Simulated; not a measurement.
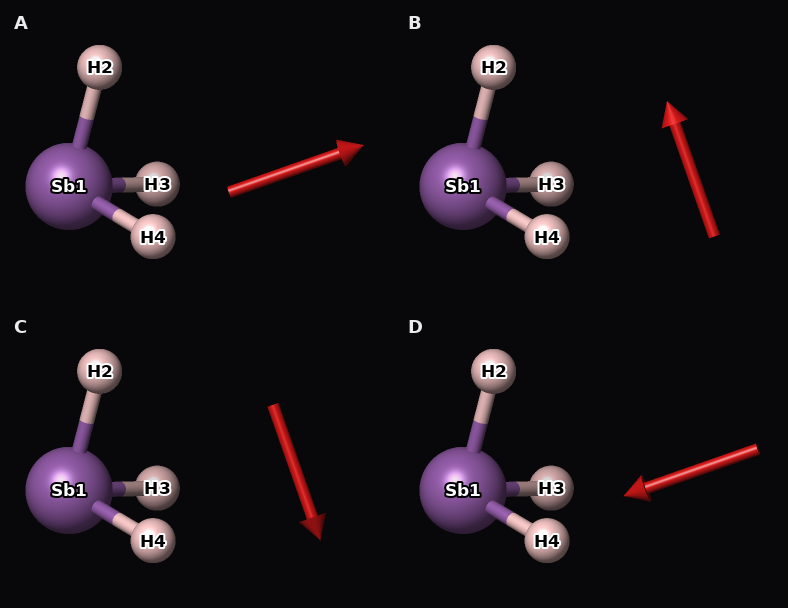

The same molecule four times, each with an arrow. Computed geometry: PBE0-D4/def2-TZVP optimisation. No frequency run is at hand to confirm it as a minimum. Level of theory: RKS PBE0-D4/def2-TZVP, core potentials on Sb.

### Which arrow points along the dipole moment, from the negative to the positive end?

D. The dipole moment is 0.31 D; it points from the side of H2, H3, H4 to the side of Sb1 (the outermost atoms at the two ends).

Time and hardware: a run of the PBE0-D4/def2-TZVP relaxation behind this (4 atoms in its input) took 1.4 s of wall time on 4 threads of Arm Neoverse V1. The host was shared, so the time is rough. The program was a development build.
